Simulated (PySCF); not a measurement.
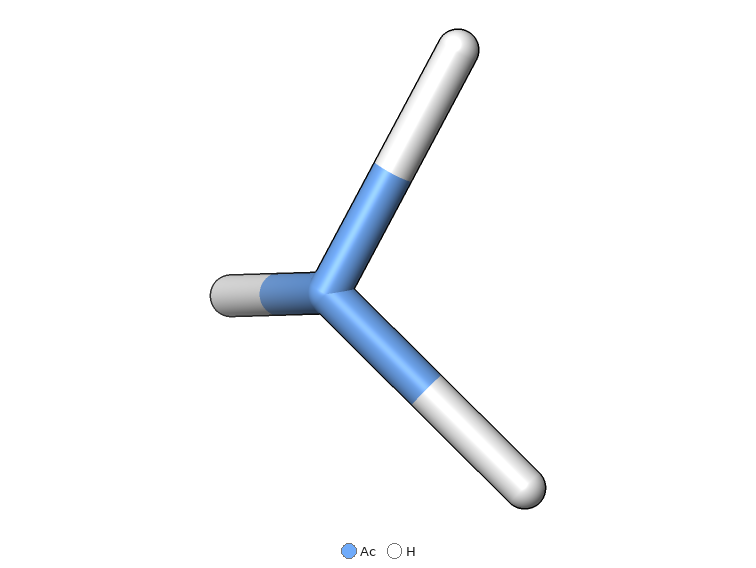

Charge 0, singlet. Computed geometry: PBE0/RSC97/def2-TZVP with core potentials optimisation. Method: RKS-based PBE0, Ac Stuttgart RSC 1997 with ECP60, H def2-TZVP; scalar-relativistic core potentials; density fitting (PySCF 2.14.0).

What does the calculation give?

The species is AcH₃.
- dipole moment: 5.88 D
- HOMO energy (Kohn–Sham orbital): −6.50 eV
- LUMO energy (Kohn–Sham orbital): −1.84 eV
- HOMO–LUMO gap: 4.66 eV
- mean static polarisability: 69.3 bohr³
- ideal-gas entropy at 298 K (rigid rotor, harmonic): 255.2 J/(mol K)
- harmonic zero-point energy: 32.1 kJ/mol

The search tried a few shapes and spins; others may lie lower.

The PySCF run behind this (4 atoms in its input) took 68 s of wall time on 2 threads of Arm Neoverse N1. The host was shared with other jobs.
